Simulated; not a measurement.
# KMgF3 in NaMgF3: predicting the transmission of electrons through a thicker layer

**Method.** Plane waves with PAW datasets, r2SCAN. A layer of KMgF3 (perovskite 001) is set into NaMgF3 (perovskite 001), which serves as both leads, on a net of side 3.93 Å (strains of 0.0 and −3.0 % against typed lattice constants near PBE's; against this functional's own they differ, even in sign), with spacings from relaxations of each crystal; the joins are as laid, not relaxed. T is the transmission of one spin for electrons 0.15 eV into the lead's conduction band (from the first grid energy with a channel), at the zone centre across the current, summed over the channels open there; d is the cell's length less the lead's stretch. The conduction offset, layer less lead, is +1.43 eV between the band edges, whatever their valley.

Runs in hand:

```
     stack (planes)  d (Å)        T
NaMgF3 10 / KMgF3 2   3.97    0.127
NaMgF3 10 / KMgF3 4   7.99  6.22e−3
NaMgF3 10 / KMgF3 6  12.00  3.16e−4
```

Task: A further stack, NaMgF3 10 / KMgF3 8, has d = 16.01 Å. Fit T ∝ exp(−βd) to the rows shown and predict its T.

Working: Take y = ln T: −2.06, −5.08 and −8.06. The means are d = 7.99 Å and y = −5.07; Σ(Δd Δy) = −24.09 and Σ(Δd)² = 32.24, so the slope is −0.747 Å⁻¹ (β = 0.747 Å⁻¹). At d = 16.01 Å, y = −5.07 − 0.747 × 8.02 = −11.06, or T = 1.57e−5.

**The withheld run.** The run gave T = 1.50e−5. The prediction is 1.05 times that, a miss under 10 %.

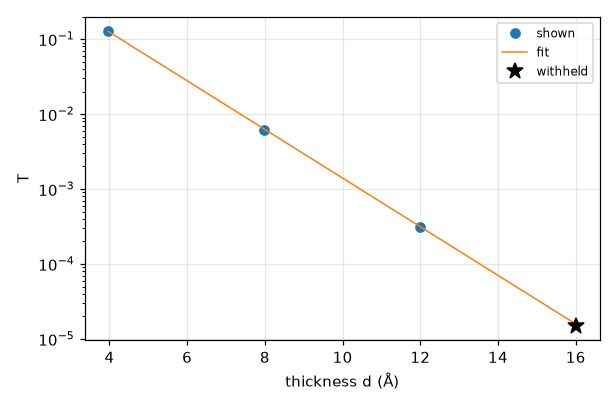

Fit and withheld run.

Caveats: The energy is tied to a grid of 0.13 eV, and to each cell's own Fermi level, so its depth in the band drifts by up to a step between stacks, which bends ln T. Semilocal functionals make gaps too small, often by an eV or more, which enters masses, offsets and β. No spin-orbit coupling. Series are chosen for lead steps under 40 meV (30 for wells), a barrier that blocks and a steady trend in the rows shown; the data set holds 236 series of this kind, and not all pass.

Measured cost of this study's runs, whether or not they are used above (r2SCAN), all on 4 threads of Arm Neoverse V1, shared host:

| run | formula | atoms | k-mesh | cutoff | runs | wall time |
| --- | --- | --- | --- | --- | --- | --- |
| cell relaxation | NaMgF3 | 5 | 6×6×6 | 500 eV | 1 | 10 s |
| SCF and bands | NaMgF3 | 5 | 6×6×6 | 500 eV | 1 | 6.7 s |
| cell relaxation | KMgF3 | 5 | 6×6×6 | 500 eV | 1 | 12 s |
| SCF and bands | KMgF3 | 5 | 6×6×6 | 500 eV | 1 | 6.5 s |
| SCF and transmission | KNa5Mg6F18 | 30 | 6×6×1 | 500 eV | 1 | 53 s |
| SCF and transmission | K2Na5Mg7F21 | 35 | 6×6×1 | 500 eV | 1 | 71 s |
| SCF and transmission | K3Na5Mg8F24 | 40 | 6×6×1 | 500 eV | 1 | 94 s |
| SCF, transmission and DOS | K4Na5Mg9F27 | 45 | 6×6×1 | 500 eV | 2 | 1.9 to 2 min each |
| align-bands (post-processing) | K4Na5Mg9F27 | 45 | – | – | 1 | 0.1 s |
| relaxation of atoms | K4Na5Mg9F27 | 45 | 6×6×1 | 500 eV | 1 | 3.5 min |

[Logs are printed without paths, hosts, clocks, repeated set-up lines and the standing remarks that a program may print on its own settings, such as how far it seeks lower states.]
